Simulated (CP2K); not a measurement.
# UPBE0/TZV2P-MOLOPT-PBE0-GTH (core potential) run of AlClOF (SMILES [O][Al]([F])[Cl])

Aim: the vertical doublet–quartet gap of AlClOF at UPBE0/TZV2P-MOLOPT-PBE0-GTH (core potential), from 2 runs. 

The calculation is run with CP2K 2026.2.

2 further runs of the same task are left out: 1 that didn't finish, 1 set aside as unsound or not needed.

### 1 The molecule

The species is AlClOF (4 atoms), meant as a doublet with charge 0. As SMILES, `[O][Al]([F])[Cl]`. Geometry: relaxed at PBE0-D4/def2-TZVP.

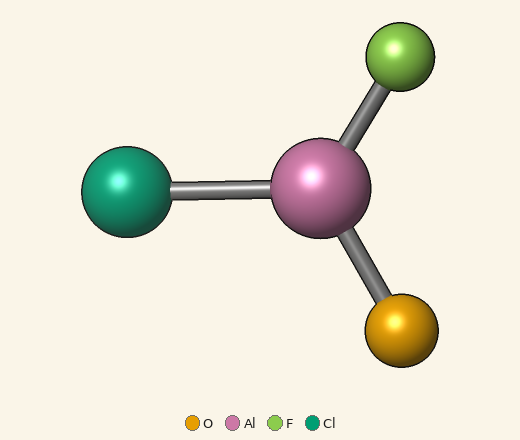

The structure, seen from a chosen angle (oxygen amber, aluminium pink, fluorine green, chlorine teal).

### 2 A single-point energy at UPBE0/TZV2P-MOLOPT-PBE0-GTH (core potential)

Input file job.inp:

```
&GLOBAL
   PROJECT job
   RUN_TYPE ENERGY
   PRINT_LEVEL MEDIUM
&END GLOBAL

&FORCE_EVAL
   METHOD QUICKSTEP
   &DFT
      BASIS_SET_FILE_NAME BASIS_MOLOPT_UZH
      BASIS_SET_FILE_NAME BASIS_ADMM_UZH
      POTENTIAL_FILE_NAME POTENTIAL_UZH
      MULTIPLICITY 2
      LSD T
      &QS
         METHOD GPW
         EPS_DEFAULT 1.0E-10
      &END QS
      &MGRID
         CUTOFF 400
         REL_CUTOFF 50
         NGRIDS 4
      &END MGRID
      # no periodic images
      &POISSON
         PERIODIC NONE
         POISSON_SOLVER MULTIPOLE
      &END POISSON
      &SCF
         SCF_GUESS ATOMIC
         EPS_SCF 1.0E-06
         MAX_SCF 40
         &OT
            MINIMIZER DIIS
            PRECONDITIONER FULL_ALL
         &END OT
         &OUTER_SCF
            EPS_SCF 1.0E-06
            MAX_SCF 8
         &END OUTER_SCF
      &END SCF
      # functional
      &XC
         &XC_FUNCTIONAL
            &PBE
               SCALE_X 0.75
               SCALE_C 1.0
            &END PBE
         &END XC_FUNCTIONAL
         # exact exchange
         &HF
            FRACTION 0.25
            &SCREENING
               EPS_SCHWARZ 1.0E-09
            &END SCREENING
            &MEMORY
               MAX_MEMORY 1050
            &END MEMORY
         &END HF
      &END XC
      &AUXILIARY_DENSITY_MATRIX_METHOD
         ADMM_TYPE ADMMS
         EXCH_CORRECTION_FUNC PBEX
      &END AUXILIARY_DENSITY_MATRIX_METHOD
      # extra output
      &PRINT
         &MOMENTS
            PERIODIC F
            REFERENCE COM
            MAX_MOMENT 1
         &END MOMENTS
         &MO_CUBES
            NLUMO 3
            NHOMO -1
            WRITE_CUBE F
         &END MO_CUBES
         &HIRSHFELD OFF
         &END HIRSHFELD
      &END PRINT
   &END DFT
   &SUBSYS
      # vacuum box
      &CELL
         ABC 9.3 9.8 9.3
         PERIODIC NONE
      &END CELL
      &COORD
         O      5.785500     5.770100     5.788850
         Al     4.854100     5.083200     4.510750
         F      5.070300     3.507200     4.145150
         Cl     3.514500     6.292800     3.511150
      &END COORD
      &KIND O
         BASIS_SET ORB TZV2P-MOLOPT-PBE0-GTH-q6
         BASIS_SET AUX_FIT admm-tzp-q6
         POTENTIAL GTH-PBE0-q6
      &END KIND
      &KIND Al
         BASIS_SET ORB TZV2P-MOLOPT-PBE0-GTH-q3
         BASIS_SET AUX_FIT admm-tzp-q3
         POTENTIAL GTH-PBE0-q3
      &END KIND
      &KIND F
         BASIS_SET ORB TZV2P-MOLOPT-PBE0-GTH-q7
         BASIS_SET AUX_FIT admm-tzp-q7
         POTENTIAL GTH-PBE0-q7
      &END KIND
      &KIND Cl
         BASIS_SET ORB TZV2P-MOLOPT-PBE0-GTH-q7
         BASIS_SET AUX_FIT admm-tzp-q7
         POTENTIAL GTH-PBE0-q7
      &END KIND
   &END SUBSYS
&END FORCE_EVAL
```

Launch:

```sh
$ OMP_NUM_THREADS=1 cp2k.psmp -i job.inp -o job.out
```

What it wrote:

```text
CP2K| version string:                                       CP2K version 2026.2
 CP2K| Input file name                                                   job.inp

 GLOBAL| Basis set file name                                    BASIS_MOLOPT_UZH
 GLOBAL| Potential file name                                       POTENTIAL_UZH
 GLOBAL| Coordinate file name                                      __STD_INPUT__
 GLOBAL| Method name                                                        CP2K
 GLOBAL| Project name                                                        job
 GLOBAL| Run type                                                         ENERGY
 GLOBAL| FFT library                                                       FFTW3
 GLOBAL| Diagonalization library                                       ScaLAPACK
 GLOBAL| Global print level                                               MEDIUM
 GLOBAL| Total number of message passing processes                             1
 GLOBAL| Number of threads for this process                                    1
 GLOBAL| CPU model name                                                  UNKNOWN

 CELL| Volume [angstrom^3]:                                           847.602000
 CELL| Vector a [angstrom]:       9.300     0.000     0.000   |a| =     9.300000
 CELL| Vector b [angstrom]:       0.000     9.800     0.000   |b| =     9.800000
 CELL| Vector c [angstrom]:       0.000     0.000     9.300   |c| =     9.300000
 CELL| Angle (b,c), alpha [degree]:                                    90.000000
 CELL| Angle (a,c), beta  [degree]:                                    90.000000
 CELL| Angle (a,b), gamma [degree]:                                    90.000000
 CELL| Numerically orthorhombic:                                             YES
 CELL| Periodicity                                                          NONE

 GENERATE|  Preliminary Number of Bonds generated:                             0
 GENERATE|  Achieved consistency in connectivity generation.

 PW_GRID| Information for grid number                                          1
 PW_GRID| Cutoff [a.u.]                                                     33.2
 PW_GRID| spherical cutoff:                                                   NO
 PW_GRID|   Bounds   1              0      49                Points:          50
 PW_GRID|   Bounds   2              0      49                Points:          50
 PW_GRID|   Bounds   3              0      49                Points:          50
 PW_GRID| Volume element (a.u.^3)  0.4576E-01     Volume (a.u.^3)      5719.9019
 PW_GRID| Grid span                                                    HALFSPACE

 DFT| Spin unrestricted (spin-polarized) Kohn-Sham calculation               UKS
 DFT| Multiplicity                                                             2
 DFT| Number of spin states                                                    2
 DFT| Charge                                                                   0
 DFT| Self-interaction correction (SIC)                                       NO
 DFT| Cutoffs: density                                              1.000000E-10
 DFT|          gradient                                             1.000000E-10
 DFT|          tau                                                  1.000000E-10
 DFT|          cutoff_smoothing_range                               0.000000E+00
 DFT| XC density smoothing                                                  NONE
 DFT| XC derivatives                                                          PW

 FUNCTIONAL| PBE:

 QS| Method:                                                                 GPW
 QS| Density plane wave grid type                        NON-SPHERICAL FULLSPACE
 QS| Number of grid levels:                                                    4
 QS| Density cutoff [a.u.]:                                                200.0
 QS| Multi grid cutoff [a.u.]: 1) grid level                               200.0
 QS|                           2) grid level                                66.7
 QS|                           3) grid level                                22.2
 QS|                           4) grid level                                 7.4
 QS| Grid level progression factor:                                          3.0
 QS| Relative density cutoff [a.u.]:                                        25.0
 QS| Interaction thresholds: eps_pgf_orb:                                1.0E-05
 QS|                         eps_filter_matrix:                          0.0E+00
 QS|                         eps_core_charge:                            1.0E-12
 QS|                         eps_rho_gspace:                             1.0E-10
 QS|                         eps_rho_rspace:                             1.0E-10
 QS|                         eps_gvg_rspace:                             1.0E-05
 QS|                         eps_ppl:                                    1.0E-02
 QS|                         eps_ppnl:                                   1.0E-07

 ADMM| Specific ADMM type specified                                        ADMMS
 ADMM| Density matrix purification method                                   NONE
 ADMM| Orbital projection with charge constrain
 ADMM| Use Merlot (2014) scaling model
 ADMM| eps_filter                                                0.000000000
 ADMM| Exchange functional in correction term                               PBEX

 ATOMIC KIND INFORMATION

  1. Atomic kind: O                                     Number of atoms:       1

     Orbital Basis Set                                  TZV2P-MOLOPT-PBE0-GTH-q6

[... 231 lines left out ...]
  Step     Update method      Time    Convergence         Total energy    Change
[... 1 line left out ...]
  Decoupling Energy:                                               0.0027735458
[... 2 lines left out ...]
  Decoupling Energy:                                               0.0002383615
[... 1 line left out ...]
  Decoupling Energy:                                               0.0004154345
[... 1 line left out ...]
  Decoupling Energy:                                               0.0001502769
[... 1 line left out ...]
  Decoupling Energy:                                               0.0001982077
[... 1 line left out ...]
  Decoupling Energy:                                               0.0001961306
[... 1 line left out ...]
  Decoupling Energy:                                               0.0001992748
[... 1 line left out ...]
  Decoupling Energy:                                               0.0001974898
[... 1 line left out ...]
  Decoupling Energy:                                               0.0001960212
[... 1 line left out ...]
  Decoupling Energy:                                               0.0001966483
[... 1 line left out ...]
  Decoupling Energy:                                               0.0001971615
[... 1 line left out ...]
  Decoupling Energy:                                               0.0001977010
[... 1 line left out ...]
  Decoupling Energy:                                               0.0001983372
[... 1 line left out ...]
  Decoupling Energy:                                               0.0001991547
[... 1 line left out ...]
  Decoupling Energy:                                               0.0002003737
[... 1 line left out ...]
  Decoupling Energy:                                               0.0002012379
[... 1 line left out ...]
  Decoupling Energy:                                               0.0002017007
[... 1 line left out ...]
  Decoupling Energy:                                               0.0002019914
[... 1 line left out ...]
  Decoupling Energy:                                               0.0002019298
[... 1 line left out ...]
  Decoupling Energy:                                               0.0002022120
[... 1 line left out ...]
  Decoupling Energy:                                               0.0002008663
[... 1 line left out ...]
  Decoupling Energy:                                               0.0002016841
[... 1 line left out ...]
  Decoupling Energy:                                               0.0002011332
[... 1 line left out ...]
  Decoupling Energy:                                               0.0002012060
[... 1 line left out ...]
  Decoupling Energy:                                               0.0002012328
[... 1 line left out ...]
  Decoupling Energy:                                               0.0002011775
[... 1 line left out ...]
  Decoupling Energy:                                               0.0002012163
[... 1 line left out ...]
  Decoupling Energy:                                               0.0002011930
    28 OT DIIS     0.15E+00    4.6     0.00000219       -57.3440976294 -4.60E-08
  Decoupling Energy:                                               0.0002011951
    29 OT DIIS     0.15E+00    4.6     0.00000139       -57.3440976314 -2.03E-09
  Decoupling Energy:                                               0.0002011964
    30 OT DIIS     0.15E+00    4.6     0.00000096       -57.3440976321 -6.73E-10

  *** SCF run converged in    30 steps ***

  Electronic density on regular grids:        -22.9999999759        0.0000000241
  Core density on regular grids:               22.9999999984       -0.0000000016
  Total charge density on r-space grids:        0.0000000225
  Total charge density g-space grids:           0.0000000225

  Overlap energy of the core charge distribution:               0.00000001247899
  Self energy of the core charge distribution:               -145.72932563189244
  Core Hamiltonian energy:                                     38.77628258155978
  Hartree energy:                                              61.44851331766929
  Exchange-correlation energy:                                 -9.09909816830254
  Hartree-Fock Exchange energy:                                -2.74046974356706

  Total energy:                                               -57.34409763205398

  outer SCF iter =    1 RMS gradient =   0.96E-06 energy =        -57.3440976321
  outer SCF loop converged in   1 iterations or   30 steps

  Integrated spin density:                                          1.0000000002
  Integrated absolute spin density:                                 1.0717224542
  Ideal and single determinant S**2 :                    0.750000       0.753586

 !-----------------------------------------------------------------------------!
                     Mulliken Population Analysis

 #  Atom  Element  Kind  Atomic population (alpha,beta) Net charge  Spin moment
       1     O        1         3.685091     2.698554    -0.383645     0.986537
       2     Al       2         0.893603     0.901093     1.205304    -0.007490
       3     F        3         3.734390     3.729045    -0.463435     0.005345
       4     Cl       4         3.686916     3.671308    -0.358224     0.015608
 # Total charge and spin       12.000000    11.000000     0.000000     1.000000

 !-----------------------------------------------------------------------------!

 ELECTRIC/MAGNETIC MOMENTS
  Reference Point [Bohr]              8.62047375     10.07003216      8.09863145
  Charges
    Electronic=    -23.00000000    Core=    23.00000000    Total=     0.00000000
  Dipoles are based on the traditional operator.
  Dipole moment [Debye]
    X= -0.4152941E+00 Y=  0.1637483E+00 Z= -0.4044273E+00  Total=      0.6023654

  Eigenvalues of the occupied subspace spin            1
 ---------------------------------------------
      -1.22055904     -1.03227552     -0.87089892     -0.51129154
      -0.46935021     -0.45376565     -0.45084465     -0.43764657
      -0.40923671     -0.38631512     -0.37097502     -0.36983726
 Fermi Energy [eV] :  -10.063784

  Eigenvalues of the occupied subspace spin            2
 ---------------------------------------------
      -1.21936901     -0.94472123     -0.86928243     -0.50895628
      -0.45457267     -0.45324065     -0.44106269     -0.39124284
      -0.37866603     -0.36933032     -0.35231305
 Fermi Energy [eV] :   -9.586926

  Using OT eigensolver for additional unoccupied orbitals spin            1
  Lowest Eigenvalues of the unoccupied subspace spin            1
 -----------------------------------------------------
 WARNING : did not converge in ot_eigensolver
 number of iterations          299  exceeded maximum
 current gradient / target gradient   4.3157915719889780E-004  /    1.0000000000000001E-005
      -0.04687141     -0.01350251      0.06370436

  Using OT eigensolver for additional unoccupied orbitals spin            2
  Lowest Eigenvalues of the unoccupied subspace spin            2
 -----------------------------------------------------
 WARNING : did not converge in ot_eigensolver
 number of iterations          299  exceeded maximum
 current gradient / target gradient   6.2662889995311963E-005  /    1.0000000000000001E-005
      -0.17811815     -0.04476328     -0.01313584

 HOMO - LUMO gap [eV] :    8.788348
 HOMO - LUMO gap [eV] :    4.740084

 ENERGY| Total FORCE_EVAL ( QS ) energy [hartree]            -57.344097632053980

 MEMORY| Estimated peak process memory [MiB]                                1166

 -------------------------------------------------------------------------------
 ----                             MULTIGRID INFO                            ----
 -------------------------------------------------------------------------------
 count for grid        1:          49824          cutoff [a.u.]          200.00
 count for grid        2:          35278          cutoff [a.u.]           66.67
 count for grid        3:          20095          cutoff [a.u.]           22.22
 count for grid        4:           6198          cutoff [a.u.]            7.41
 total gridlevel count  :         111395

 -------------------------------------------------------------------------------
 -                                                                             -
 -                                T I M I N G                                  -
 -                                                                             -
 -------------------------------------------------------------------------------
 SUBROUTINE                       CALLS  ASD         SELF TIME        TOTAL TIME
                                MAXIMUM       AVERAGE  MAXIMUM  AVERAGE  MAXIMUM
 CP2K                                 1  1.0    0.053    0.053  141.492  141.492
 qs_energies                          1  2.0    0.000    0.000  140.864  140.864
 scf_env_do_scf                       1  3.0    0.000    0.000  138.570  138.570
 scf_env_do_scf_inner_loop           30  4.0    0.002    0.002  132.766  132.766
 qs_ks_update_qs_env                 31  5.0    0.000    0.000  131.601  131.601
 rebuild_ks_matrix                   30  6.0    0.000    0.000  131.599  131.599
 qs_ks_build_kohn_sham_matrix        30  7.0    0.004    0.004  131.599  131.599
 qs_vxc_create                      120  9.5    0.002    0.002   96.718   96.718
 xc_rho_set_and_dset_create         120 11.5    1.496    1.496   71.859   71.859
 fft_wrap_pw1pw2                   2921 11.8    0.042    0.042   70.449   70.449
 fft_wrap_pw1pw2_200               1835 13.2    0.382    0.382   67.241   67.241
 xc_vxc_pw_create                    60  9.0    1.066    1.066   61.991   61.991
 admm_mo_merge_ks_matrix             30  8.0    0.000    0.000   47.702   47.702
 merge_ks_matrix_none                30  9.0    0.002    0.002   47.702   47.702
 calc_spin_dep_aux_exch_ener         60 10.0    0.001    0.001   47.629   47.629
 -------------------------------------------------------------------------------

 -------------------------------------------------------------------------------
```

Wall time 2.4 min (1 thread of Arm Neoverse V2, shared host); peak memory 1.1 GiB.

[end of part 1 of 2]
